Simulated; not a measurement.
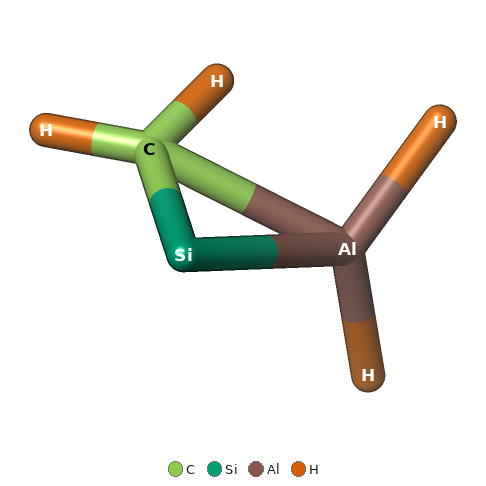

State: charge −1, singlet. The geometry was computed by an optimisation with PBE0-D4/def2-TZVPD. No frequency run is at hand to confirm it as a minimum. Level of theory: RKS B3LYP-D4/def2-TZVPPD.

Computed properties:

The species is CH4AlSi(-).
- dispersion correction: −29.1 kJ/mol

Run time: the B3LYP-D4/def2-TZVPPD run behind this (7 atoms in its input) took 3.9 s of wall time on 2 threads of Arm Neoverse V1. The host was shared, and the program was a development build.
